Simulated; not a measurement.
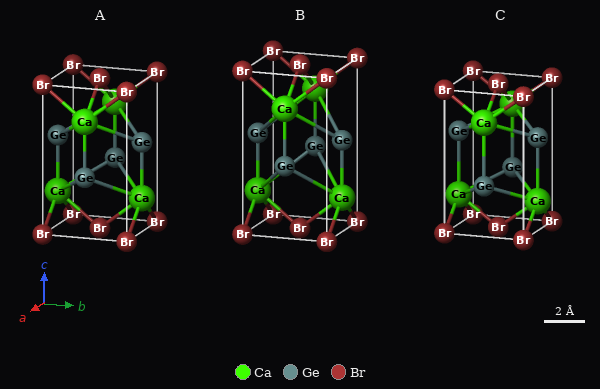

3 geometries from one relaxation of solid CaGeBr (built on the matlockite type) (coarse preliminary run), in shuffled order. The picture is a ball-and-stick view of the cell of the calculation, seen slightly off an axis.

Case: matlockite type (P4/nmm, No. 129).

The calculation used an electronic-structure code, DFT PBE, scalar-relativistic, plane waves, PAW. (plane-wave cutoff 420 eV; k-point mesh 4 × 4 × 2; occupations gaussian; smearing width 0.1 eV; no spin polarisation; cell and atoms relaxed; force threshold 0.04 eV/Å; at most 70 steps)

Order the frames from highest to lowest energy.

Answer. C, A, B. They are steps 0, 2, 8, at +486 meV per atom, +62.4 meV per atom relative to the last. The energy falls by 486 meV per atom in 6 accepted moves (8 points after the start). Largest force component: 2.5 eV/Å at the start, 0.019 eV/Å at the end. Pressure: 14.41 GPa at the start and −0.09 GPa at the end. The SCF was repeated twice at an unchanged geometry on a basis and grid sized afresh for the cell, which shifted the energy by 3.1 meV per atom at most. The largest moves relative to the cell, 0.76 Å, are those of Ge atoms. Largest moves by element: Ge 0.76 Å, Ca 0.03 Å. Br stays in place. The volume changes by +29.8 %, with a = b 4.289 → 4.578 Å (+6.7 %), c 7.549 → 8.603 Å (+14.0 %). Some distances before and after: Ca–Ge 3.227 → 3.801 Å, Ca–Ge 3.344 → 3.021 Å, Br–Ca 2.647 → 2.909 Å. Bond angles that change, for instance: Br–Ca–Br 108.2° → 103.8°, Ca–Br–Ca 108.2° → 103.8°, Ca–Br–Ca 110.1° → 112.4°. The space group stays P4/nmm (No. 129).

Limits of the set-up: the k-point mesh may be coarse for a cell with partly filled bands.

Cost: the PBE cell relaxation behind this (6 atoms in its input) needed 51 s of wall time on one thread of Arm Neoverse V2, with a peak memory of 0.43 GiB. Launch command: `dft run input.yaml --threads 1 --pin off --max-ram 2560MiB --backend cpu --events-out ev --progress --plain --runs-dir out`. The host was shared with other jobs. The program was a development build.
